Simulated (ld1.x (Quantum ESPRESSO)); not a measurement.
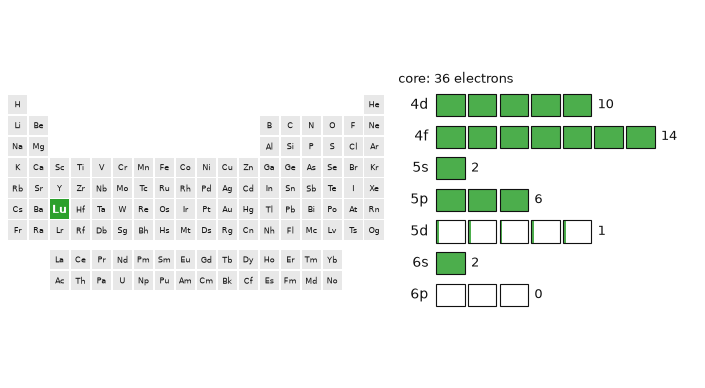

Left, the place of lutetium in the periodic table; right, the valence shells of the reference configuration: a box for each of the 2l + 1 orbitals, shaded by the share of the shell that is filled, with the electron count at the right.

**Pseudopotential generation for Lu**

Lutetium (Lu, Z = 71), core [Kr], reference valence 4d10 4f14 5s2 5p6 5d1 6s2 6p0, valence charge 35. Level asked for: TM potential, PBE, non-relativistic, made with ld1.x (Quantum ESPRESSO) 7.5.

## Input
```
 &input
   title='Lu', zed=71., rel=0, dft='PBE', iswitch=3,
   config='[Xe] 4f14 5d1 6s2 6p0',
   nld=4, rlderiv=1.40, eminld=-16.0, emaxld=5.0, deld=0.04
 /
 &inputp
   pseudotype=2, tm=.true., lloc=2,
   nlcc=.false.,
   file_pseudopw='Lu.UPF', file_wfcaegen='ae.wfc', file_wfcncgen='nc.wfc', file_beta='beta', file_chi='chi'
 /
4
5S  1  0   2.00   0.00  1.25  1.25  0.0
5P  2  1   6.00   0.00  1.30  1.30  0.0
4F  4  3  14.00   0.00  0.60  0.60  0.0
4D  3  2  10.00   0.00  0.80  0.80  0.0
 &test
   configts(1)='4d10 4f14 5s2 5p6 5d1 6s2 6p0'
 /
```

Hardware: 1 CPU thread, shared host.

Launched with:
```bash
ld1.x < Lu.in > Lu.out
```

## Log
```
     Program LD1 v.7.5
     --------------------------- All-electron run ----------------------------

     Lu

     atomic number is 71.00
     dft =PBE   lsd =0 sic =0 latt =0  beta=0.20 tr2=1.0E-14
     Exchange-correlation= PBE
                           (   1   4   3   4   0   0   0)
     mesh =1271 r(mesh) = 100.71756 a.u. xmin = -7.00 dx = 0.01250
     1 Ry =  13.60569312 eV

     n l     nl                  e(Ry)          e(Ha)          e(eV)
     1 0     1S 1( 2.00)     -4297.1442     -2148.5721    -58465.6257
     2 0     2S 1( 2.00)      -699.2187      -349.6094     -9513.3554
     2 1     2P 1( 6.00)      -668.8509      -334.4254     -9100.1796
     3 0     3S 1( 2.00)      -157.0386       -78.5193     -2136.6188
     3 1     3P 1( 6.00)      -143.1219       -71.5609     -1947.2726
     4 0     4S 1( 2.00)       -30.2468       -15.1234      -411.5283
     4 1     4P 1( 6.00)       -24.5496       -12.2748      -334.0138
     3 2     3D 1(10.00)      -117.1909       -58.5954     -1594.4632
     5 0     5S 1( 2.00)        -3.7359        -1.8680       -50.8302
     5 1     5P 1( 6.00)        -2.2137        -1.1068       -30.1188
     4 2     4D 1(10.00)       -14.2387        -7.1194      -193.7279
     4 3     4F 1(14.00)        -1.1199        -0.5599       -15.2364
     5 2     5D 1( 1.00)        -0.1936        -0.0968        -2.6343
     6 0     6S 1( 2.00)        -0.3012        -0.1506        -4.0977
     6 1     6P 1( 0.00)        -0.1076        -0.0538        -1.4638

     final scf error:  1.5E-15 reached in  22 iterations

     Etot =  -27711.188726 Ry,  -13855.594363 Ha, -377029.929885 eV

     Ekin =   27703.605815 Ry,   13851.802907 Ha,  376926.759118 eV
     Encl =  -65992.649698 Ry,  -32996.324849 Ha, -897875.740166 eV
     Eh   =   11150.604770 Ry,    5575.302385 Ha,  151711.706634 eV
     Exc  =    -572.749613 Ry,    -286.374806 Ha,   -7792.655471 eV

     normalization and overlap integrals

     s(1S/1S) =  1.000000  <r> =   0.0213  <r2> =    0.0006  r(max) =   0.0141
     s(2S/2S) =  1.000000  <r> =   0.0904  <r2> =    0.0096  r(max) =   0.0771
     s(2P/2P) =  1.000000  <r> =   0.0765  <r2> =    0.0071  r(max) =   0.0600
     s(3S/3S) =  1.000000  <r> =   0.2305  <r2> =    0.0605  r(max) =   0.2122
     s(3P/3P) =  1.000000  <r> =   0.2204  <r2> =    0.0561  r(max) =   0.2019
     s(4S/4S) =  1.000000  <r> =   0.5174  <r2> =    0.3019  r(max) =   0.4842
     s(4P/4P) =  1.000000  <r> =   0.5267  <r2> =    0.3154  r(max) =   0.4842
     s(3D/3D) =  1.000000  <r> =   0.1939  <r2> =    0.0440  r(max) =   0.1592
     s(5S/5S) =  1.000000  <r> =   1.2806  <r2> =    1.8470  r(max) =   1.1329
     s(5P/5P) =  1.000000  <r> =   1.4463  <r2> =    2.3828  r(max) =   1.2365
     s(4D/4D) =  1.000000  <r> =   0.5500  <r2> =    0.3509  r(max) =   0.4842
     s(4F/4F) =  1.000000  <r> =   0.6931  <r2> =    0.6273  r(max) =   0.4606
     s(5D/5D) =  1.000000  <r> =   2.6670  <r2> =    8.9699  r(max) =   1.7768
     s(6S/6S) =  1.000000  <r> =   3.9680  <r2> =   17.9251  r(max) =   3.3613
     s(6P/6P) =  1.000000  <r> =   5.3938  <r2> =   33.6650  r(max) =   4.3702

     ------------------------ End of All-electron run ------------------------

     --------------------- Generating NC pseudopotential ---------------------

      Generating local pot.: lloc=2, matching radius rcloc =   0.8000

      Wfc   5S  rcut= 1.237  Using Troullier-Martins method

      Wfc   5P  rcut= 1.300  Using Troullier-Martins method

      Wfc   4F  rcut= 0.599  Using Troullier-Martins method

       Warning: n=2, l=0 expected 1 nodes, found 2
       Setting wfc to zero for this iteration
       (This warning will only be printed once per wavefunction)

     ------------------- End of pseudopotential generation -------------------

     --------------------------- All-electron run ----------------------------

     Lu

     atomic number is 71.00
     dft =PBE   lsd =0 sic =0 latt =0  beta=0.20 tr2=1.0E-14
     Exchange-correlation= PBE
                           (   1   4   3   4   0   0   0)
     mesh =1271 r(mesh) = 100.71756 a.u. xmin = -7.00 dx = 0.01250
     1 Ry =  13.60569312 eV

     n l     nl                  e(Ry)          e(Ha)          e(eV)
     1 0     1S 1( 2.00)     -4297.1442     -2148.5721    -58465.6257
     2 0     2S 1( 2.00)      -699.2187      -349.6094     -9513.3554
     2 1     2P 1( 6.00)      -668.8509      -334.4254     -9100.1796
     3 0     3S 1( 2.00)      -157.0386       -78.5193     -2136.6188
     3 1     3P 1( 6.00)      -143.1219       -71.5609     -1947.2726
     4 0     4S 1( 2.00)       -30.2468       -15.1234      -411.5283
     4 1     4P 1( 6.00)       -24.5496       -12.2748      -334.0138
     3 2     3D 1(10.00)      -117.1909       -58.5954     -1594.4632
     5 0     5S 1( 2.00)        -3.7359        -1.8680       -50.8302
     5 1     5P 1( 6.00)        -2.2137        -1.1068       -30.1188
     4 2     4D 1(10.00)       -14.2387        -7.1194      -193.7279
     4 3     4F 1(14.00)        -1.1199        -0.5599       -15.2364
     5 2     5D 1( 1.00)        -0.1936        -0.0968        -2.6343
     6 0     6S 1( 2.00)        -0.3012        -0.1506        -4.0977
     6 1     6P 1( 0.00)        -0.1076        -0.0538        -1.4638

     final scf error:  1.5E-15 reached in  22 iterations

     Etot =  -27711.188726 Ry,  -13855.594363 Ha, -377029.929885 eV

     Ekin =   27703.605815 Ry,   13851.802907 Ha,  376926.759118 eV
     Encl =  -65992.649698 Ry,  -32996.324849 Ha, -897875.740166 eV
     Eh   =   11150.604770 Ry,    5575.302385 Ha,  151711.706634 eV
     Exc  =    -572.749613 Ry,    -286.374806 Ha,   -7792.655471 eV

     normalization and overlap integrals

     s(1S/1S) =  1.000000  <r> =   0.0213  <r2> =    0.0006  r(max) =   0.0141
     s(2S/2S) =  1.000000  <r> =   0.0904  <r2> =    0.0096  r(max) =   0.0771
     s(2P/2P) =  1.000000  <r> =   0.0765  <r2> =    0.0071  r(max) =   0.0600
     s(3S/3S) =  1.000000  <r> =   0.2305  <r2> =    0.0605  r(max) =   0.2122
     s(3P/3P) =  1.000000  <r> =   0.2204  <r2> =    0.0561  r(max) =   0.2019
     s(4S/4S) =  1.000000  <r> =   0.5174  <r2> =    0.3019  r(max) =   0.4842
     s(4P/4P) =  1.000000  <r> =   0.5267  <r2> =    0.3154  r(max) =   0.4842
     s(3D/3D) =  1.000000  <r> =   0.1939  <r2> =    0.0440  r(max) =   0.1592
     s(5S/5S) =  1.000000  <r> =   1.2806  <r2> =    1.8470  r(max) =   1.1329
     s(5P/5P) =  1.000000  <r> =   1.4463  <r2> =    2.3828  r(max) =   1.2365
     s(4D/4D) =  1.000000  <r> =   0.5500  <r2> =    0.3509  r(max) =   0.4842
     s(4F/4F) =  1.000000  <r> =   0.6931  <r2> =    0.6273  r(max) =   0.4606
     s(5D/5D) =  1.000000  <r> =   2.6670  <r2> =    8.9699  r(max) =   1.7768
     s(6S/6S) =  1.000000  <r> =   3.9680  <r2> =   17.9251  r(max) =   3.3613
     s(6P/6P) =  1.000000  <r> =   5.3938  <r2> =   33.6650  r(max) =   4.3702

     ------------------------ End of All-electron run ------------------------

     Computing logarithmic derivative in   1.39248

       Warning: n=4, l=2 expected 1 nodes, found 0
       Setting wfc to zero for this iteration
       (This warning will only be printed once per wavefunction)

 %%%%%%%%%%%%%%%%%%%%%%%%%%%%%%%%%%%%%%%%%%%%%%%%%%%%%%%%%%%%%%%%%%%%%%%%%%%%%%
     Error in routine run_pseudo (1):
     Errors in PS-KS equation
 %%%%%%%%%%%%%%%%%%%%%%%%%%%%%%%%%%%%%%%%%%%%%%%%%%%%%%%%%%%%%%%%%%%%%%%%%%%%%%

     stopping ...
```

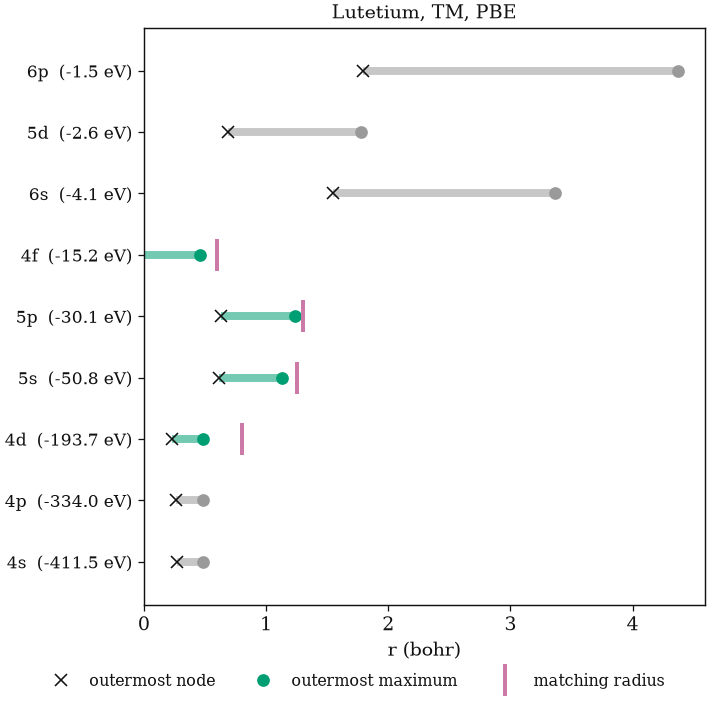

Outer shells of the all-electron reference atom: each bar runs from the outermost node (or the nucleus) to the outermost maximum of u(r); the tick is the radius chosen for the pseudo-wave. Shells without a tick have no pseudo-wave of their own. Levels, nodes and maxima are from ld1.x, non-relativistic.

- Radii against the shells: 4d: 0.80 bohr, outside the maximum; 5s: 1.25 bohr, outside the maximum; 5p: 1.30 bohr, outside the maximum; 4f: 0.60 bohr, outside the maximum.

## What the run reported

| quantity | value |
| --- | --- |
| outcome | ended with an error |
| wall time | 0.6 s |

## What went wrong

The generator stopped with the message “run_pseudo: Errors in PS-KS equation”. In words: the pseudo-atom solver did not find the valence states with the expected number of nodes, which is the usual sign of a ghost state.
